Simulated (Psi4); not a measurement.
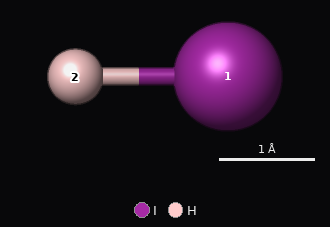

**Figure 1.** The structure as given in the input (ball-and-stick view, seen on its broad side; atoms are numbered from 1 in the order of the input). Bond lengths as drawn: H–I 1.61 Å.

# Single-point calculation, with input and output: HI

HI, computed with CCSD(T)/def2-TZVP, RHF, core potentials def2 (Psi4 1.11).

The geometry comes from this level: PBE0-D4/def2-TZVP.

Input file (job.py):
```python
import psi4

psi4.set_memory('1600 MB')
psi4.set_num_threads(1)
psi4.core.set_output_file('psi4.out', False)

m = psi4.geometry("""
0 1
I     -1.29238370     0.46449468    -0.65422318
H      1.29238370    -0.46449468     0.65422318
units au
symmetry c1
""")

options = {'basis': 'def2-TZVP', 'reference': 'rhf', 'puream': True, 'scf_type': 'pk', 'num_frozen_docc': 4}
psi4.set_options(options)

result, w = psi4.energy("ccsd(t)", return_wfn=True)
print(f'total energy {result:.8f} hartree = {result * 27.211386:.5f} eV')
```

Launched with:
```bash
python job.py
```

Log:
```
=> Loading Basis Set <=

    Name: DEF2-TZVP
    Role: ORBITAL
    Keyword: BASIS

    !!!  WARNING: ECP capability is in beta. Please check occupations closely.  !!!

         ---------------------------------------------------------
                                   SCF
                              RHF Reference
                        1 Threads,   1525 MiB Core
         ---------------------------------------------------------

  ==> Geometry <==

    Molecular point group: c1
    Full point group: C_inf_v

    Geometry (in Bohr), charge = 0, multiplicity = 1:

       Center              X                  Y                   Z               Mass
    ------------   -----------------  -----------------  -----------------  -----------------
         I           -0.000000000000     0.000000000000    -0.023971007647   126.904471900000
         H            0.000000000000    -0.000000000000     3.018408919333     1.007825032230

  Running in c1 symmetry.

  Rotational constants: A = ************  B =      6.50455  C =      6.50455 [cm^-1]
  Rotational constants: A = ************  B = 195001.64281  C = 195001.64281 [MHz]
  Nuclear repulsion =    8.217251165212911

  Charge       = 0
  Multiplicity = 1
  Electrons    = 26
  Nalpha       = 13
  Nbeta        = 13

  ==> Algorithm <==

  SCF Algorithm Type is PK.
  DIIS enabled.
  MOM disabled.
  Fractional occupation disabled.
  Guess Type is SAD.
  Energy threshold   = 1.00e-08
  Density threshold  = 1.00e-08
  Integral threshold = 1.00e-12

  ==> Primary Basis <==

  Basis Set: DEF2-TZVP
    Blend: DEF2-TZVP
    Number of shells: 20
    Number of basis functions: 56
    Number of Cartesian functions: 65
    Spherical Harmonics?: true
    Max angular momentum: 3

  Core potential: DEF2-TZVP
    Number of shells: 4
    Number of ECP primitives: 29
    Number of ECP core electrons: 28
    Max angular momentum: 3

  ==> Integral Setup <==

  Using in-core PK algorithm.
   Calculation information:
      Number of atoms:                   2
      Number of AO shells:              20
      Number of primitives:             37
      Number of atomic orbitals:        65
      Number of basis functions:        56

      Integral cutoff                 1.00e-12
      Number of threads:                 1

  Performing in-core PK
  Using 2548812 doubles for integral storage.
  We computed 22155 shell quartets total.
  Whereas there are 22155 unique shell quartets.

  ==> DiskJK: Disk-Based J/K Matrices <==

    J tasked:                  Yes
    K tasked:                  Yes
    wK tasked:                  No
    Memory [MiB]:             1144
    Schwarz Cutoff:          1E-12

  Minimum eigenvalue in the overlap matrix is 5.4329002000E-03.
  Reciprocal condition number of the overlap matrix is 1.3393349149E-03.
    Using symmetric orthogonalization.

  ==> Pre-Iterations <==

  SCF Guess: Superposition of Atomic Densities via on-the-fly atomic UHF (no occupation information).

   -------------------------
    Irrep   Nso     Nmo
   -------------------------
     A         56      56
   -------------------------
    Total      56      56
   -------------------------

  ==> Iterations <==

                        Total Energy        Delta E     RMS |[F,P]|

   @RHF iter SAD:  -294.18038688267495   -2.94180e+02   0.00000e+00
   @RHF iter   1:  -297.15542957972889   -2.97504e+00   9.09048e-03 DIIS/ADIIS
   @RHF iter   2:  -297.22896216799853   -7.35326e-02   4.37179e-03 DIIS/ADIIS
   @RHF iter   3:  -297.24191521714363   -1.29530e-02   1.76067e-04 DIIS/ADIIS
   @RHF iter   4:  -297.24199048857173   -7.52714e-05   6.12966e-05 DIIS
   @RHF iter   5:  -297.24199830703270   -7.81846e-06   2.74844e-05 DIIS
   @RHF iter   6:  -297.24199985095817   -1.54393e-06   3.99478e-06 DIIS
   @RHF iter   7:  -297.24199992112892   -7.01708e-08   6.25301e-07 DIIS
   @RHF iter   8:  -297.24199992353334   -2.40442e-09   1.09921e-07 DIIS
   @RHF iter   9:  -297.24199992360468   -7.13385e-11   1.72410e-08 DIIS
   @RHF iter  10:  -297.24199992360502   -3.41061e-13   2.28901e-09 DIIS
  Energy and wave function converged.

  ==> Post-Iterations <==

    Orbital Energies [Eh]
    ---------------------

    Doubly Occupied:

       1A     -7.747962     2A     -5.602183     3A     -5.593109
       4A     -5.593109     5A     -2.298873     6A     -2.293351
       7A     -2.293351     8A     -2.283514     9A     -2.283514
      10A     -0.915076    11A     -0.531897    12A     -0.386631
      13A     -0.386631

    Virtual:

      14A      0.087444    15A      0.235648    16A      0.269174
      17A      0.269174    18A      0.303161    19A      0.334490
      20A      0.334490    21A      0.355033    22A      0.355033
      23A      0.562155    24A      0.639375    25A      1.050988
      26A      1.050988    27A      1.111338    28A      1.111338
      29A      1.125085    30A      1.125085    31A      1.190369
      32A      1.374354    33A      1.374354    34A      1.410553
      35A      1.582956    36A      1.617369    37A      1.617369
      38A      1.634845    39A      1.634845    40A      1.905038
      41A      1.905038    42A      2.426289    43A      2.906182
      44A      3.465399    45A      3.465399    46A      3.476003
      47A      3.476003    48A      3.525161    49A      3.525161
      50A      3.688232    51A      4.642587    52A     35.174322
      53A     35.174322    54A     35.219315    55A     43.373443
      56A    118.645234

    Final Occupation by Irrep:
              A
    DOCC [    13 ]
    NA   [    13 ]
    NB   [    13 ]

  @RHF Final Energy:  -297.24199992360502

   => Energetics <=

    Nuclear Repulsion Energy =              8.2172511652129110
    One-Electron Energy =                -534.5001003761871061
    Two-Electron Energy =                 229.0408492873691273
    Total Energy =                       -297.2419999236050216

Computation Completed

Properties will be evaluated at   0.000000,   0.000000,   0.000000 [a0]

Properties computed using the SCF density matrix

 Multipole Moments:

 ------------------------------------------------------------------------------------
     Multipole            Electronic (a.u.)      Nuclear  (a.u.)        Total (a.u.)
 ------------------------------------------------------------------------------------

 L = 1.  Multiply by 2.5417464519 to convert [e a0] to [Debye]
 Dipole X            :         -0.0000000            0.0000000           -0.0000000
 Dipole Y            :          0.0000000           -0.0000000            0.0000000
 Dipole Z            :         -2.1980254            2.4191337            0.2211084
 Magnitude           :                                                    0.2211084

 ------------------------------------------------------------------------------------

	total time  =          2 seconds =       0.03 minutes
 MINTS: Wrapper to libmints.

   Calculation information:
      Number of threads:                 1
      Number of atoms:                   2
      Number of AO shells:              20
      Number of SO shells:              20
      Number of primitives:             37
      Number of atomic orbitals:        65
      Number of basis functions:        56

      Number of irreps:                  1
      Integral cutoff                 1.00e-12
      Number of functions per irrep: [  56 ]

 OEINTS: Overlap, kinetic, potential, dipole, and quadrupole integrals
         stored in file 35.

      Computing two-electron integrals...done
      Computed 184583 non-zero two-electron integrals.
        Stored in file 33.

	Wfn Parameters:
	--------------------
	Wavefunction         = CCSD_T
	Number of irreps     = 1
	Number of MOs        = 56
	Number of active MOs = 52
	AO-Basis             = NONE
	Semicanonical        = false
	Reference            = RHF
	Print Level          = 1

	IRREP	# MOs	# FZDC	# DOCC	# SOCC	# VIRT	# FZVR
	-----	-----	------	------	------	------	------
	 A	   56	    4	    9	    0	    43	    0
	Transforming integrals...
	IWL integrals will be deleted.
	(OO|OO)...
	Presorting SO-basis two-electron integrals.
	Sorting File: SO Ints (nn|nn) nbuckets = 1
	Constructing frozen core operators
	Starting first half-transformation.
	Sorting half-transformed integrals.
	First half integral transformation complete.
	Starting second half-transformation.
	Two-electron integral transformation complete.
	(OO|OV)...
	Starting second half-transformation.
	Two-electron integral transformation complete.
	(OO|VV)...
	Starting second half-transformation.
	Two-electron integral transformation complete.
	(OV|OO)...
	Starting first half-transformation.
	Sorting half-transformed integrals.
	First half integral transformation complete.
	Starting second half-transformation.
	Two-electron integral transformation complete.
	(OV|OV)...
	Starting second half-transformation.
	Two-electron integral transformation complete.
	(OV|VV)...
	Starting second half-transformation.
	Two-electron integral transformation complete.
	(VV|OO)...
	Starting first half-transformation.
	Sorting half-transformed integrals.
	First half integral transformation complete.
	Starting second half-transformation.
	Two-electron integral transformation complete.
	(VV|OV)...
	Starting second half-transformation.
	Two-electron integral transformation complete.
	(VV|VV)...
	Starting second half-transformation.
	Two-electron integral transformation complete.
	Frozen core energy     =   -187.92293347322629

	Size of irrep 0 of <ab|cd> integrals:      3.419 (MW) /     27.350 (MB)
	Total:                                     3.419 (MW) /     27.350 (MB)

	Size of irrep 0 of <ia|bc> integrals:      0.716 (MW) /      5.725 (MB)
	Total:                                     0.716 (MW) /      5.725 (MB)

	Size of irrep 0 of tijab amplitudes:       0.150 (MW) /      1.198 (MB)
	Total:                                     0.150 (MW) /      1.198 (MB)

	Nuclear Rep. energy          =      8.21725116521291
	SCF energy                   =   -297.24199992360502
	One-electron energy          =   -207.72695946933777
	Two-electron energy          =     90.19064185374562
	Reference energy             =   -297.24199992360553

	total time  =          1 seconds =       0.02 minutes
            **************************
            *                        *
            *        CCENERGY        *
            *                        *
            **************************

    Nuclear Rep. energy (wfn)     =    8.217251165212911
    SCF energy          (wfn)     = -297.241999923605022
    Reference energy    (file100) = -297.241999923605533

    Input parameters:
    -----------------
    Wave function   =     CCSD_T
    Reference wfn   =     RHF
    Brueckner       =     No
    Memory (Mbytes) =     1600.0
    Maxiter         =     50
    R_Convergence   =     1.0e-07
    E_Convergence   =     1.0e-06
    Restart         =     Yes
    DIIS            =     Yes
    AO Basis        =     NONE
    ABCD            =     NEW
    Cache Level     =     2
    Cache Type      =     LOW
    Print Level     =     1
    Num. of threads =     1
    # Amps to Print =     10
    Print MP2 Amps? =     No
    Analyze T2 Amps =     No
    Print Pair Ener =     No
    Local CC        =     No
    SCS-MP2         =     False
    SCSN-MP2        =     False
    SCS-CCSD        =     False

MP2 correlation energy -0.5027776522543176
                Solving CC Amplitude Equations
                ------------------------------
  Iter             Energy              RMS        T1Diag      D1Diag    New D1Diag    D2Diag
  ----     ---------------------    ---------   ----------  ----------  ----------   --------
     0        -0.502777652254318    0.000e+00    0.000000    0.000000    0.000000    0.131112
     1        -0.469723619949783    4.864e-02    0.006082    0.016196    0.016196    0.141105
     2        -0.481262253982943    1.494e-02    0.006293    0.017167    0.017167    0.149935
     3        -0.481451299547364    4.841e-03    0.006984    0.019294    0.019294    0.153184
     4        -0.481310982749991    1.032e-03    0.007084    0.019606    0.019606    0.153911
     5        -0.481356388000855    2.387e-04    0.007111    0.019695    0.019695    0.154020
     6        -0.481354952951153    6.688e-05    0.007117    0.019700    0.019700    0.154036
     7        -0.481353149710301    1.641e-05    0.007118    0.019702    0.019702    0.154039
     8        -0.481353600111480    3.981e-06    0.007118    0.019701    0.019701    0.154040
     9        -0.481353574564292    9.008e-07    0.007118    0.019701    0.019701    0.154040
    10        -0.481353581688030    2.862e-07    0.007118    0.019701    0.019701    0.154040
    11        -0.481353592614517    7.691e-08    0.007118    0.019701    0.019701    0.154040

    Iterations converged.

    Largest TIA Amplitudes:
              6   4         0.0114350784
              5   9         0.0101804307
              5   0         0.0096327452
              6   9         0.0095046004
              6   0        -0.0087386336
              7   6        -0.0076935546
              8   5        -0.0076935545
              5  10         0.0059520595
              5   4         0.0049980304
              8   3         0.0049341001

    Largest TIjAb Amplitudes:
      6   6   0   0        -0.0694017510
      8   8   5   5        -0.0385935765
      7   7   6   6        -0.0385935765
      6   6   0   4         0.0378043193
      6   6   4   0         0.0378043193
      7   7   7   7        -0.0364596503
      8   8   8   8        -0.0364596503
      7   7   8   8        -0.0364596503
      8   8   7   7        -0.0364596503
      6   6   4   4        -0.0308415298

    SCF energy       (wfn)                    = -297.241999923605022
    Reference energy (file100)                = -297.241999923605533

    Opposite-spin MP2 correlation energy      =   -0.322045890505473
    Same-spin MP2 correlation energy          =   -0.180731761748844
    Singles MP2 correlation energy            =   -0.000000000000000
    MP2 correlation energy                    =   -0.502777652254318
      * MP2 total energy                      = -297.744777575859871

    Opposite-spin CCSD correlation energy     =   -0.322015549130409
    Same-spin CCSD correlation energy         =   -0.159338043484108
    Singles CCSD correlation energy           =    0.000000000000000
    CCSD correlation energy                   =   -0.481353592614517
      * CCSD total energy                     = -297.723353516220072

            **************************
            *                        *
            *        CCTRIPLES       *
            *                        *
            **************************

    Wave function   =    CCSD_T
    Reference wfn   =      RHF

    Nuclear Rep. energy (wfn)                =    8.217251165212911
    SCF energy          (wfn)                = -297.241999923605022
    Reference energy    (file100)            = -297.241999923605533
    CCSD energy         (file100)            =   -0.481353592614517
    Total CCSD energy   (file100)            = -297.723353516220072

    Number of ijk index combinations:              165
    Approx. words needed per explicit thread:          318028
    Number of threads for explicit ijk threading:    1

    MKL num_threads set to 1 for explicit threading.

    (T) energy                                =   -0.009088604055728
      * CCSD(T) total energy                  = -297.732442120275778
```

Standard output:
```
total energy -297.73244212 hartree = -8101.71241 eV
```

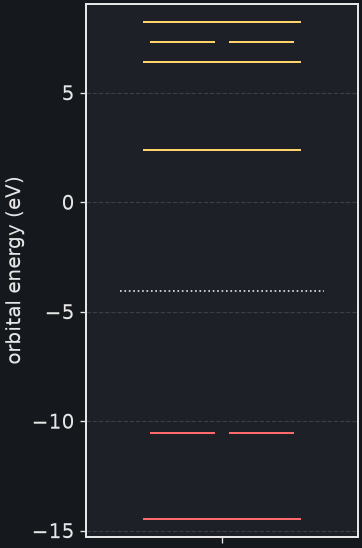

**Figure 2.** Orbital energies near the frontier (SCF reference); the dotted line parts filled from empty levels, and levels within 0.02 eV of each other stand side by side. Highest filled −10.52 eV, lowest empty 2.38 eV, 12.90 eV apart.

Results in brief:

- outcome: converged
- total energy: −297.732442 hartree
- SCF energy: −297.242000 hartree
- MP2 energy: −297.744778 hartree
- CCSD energy: −297.723354 hartree
- correlation energy: −0.490442 hartree
- (T) correction: −0.009089 hartree
- basis functions: 56
- T1 diagnostic: 0.007
- HOMO of the SCF reference: −10.52 eV
- LUMO of the SCF reference: 2.38 eV
- hardware: 1 thread of AMD EPYC (Zen 3), 64 GiB of memory available, shared host
- wall time: 10 s
- peak memory: 0.26 GiB
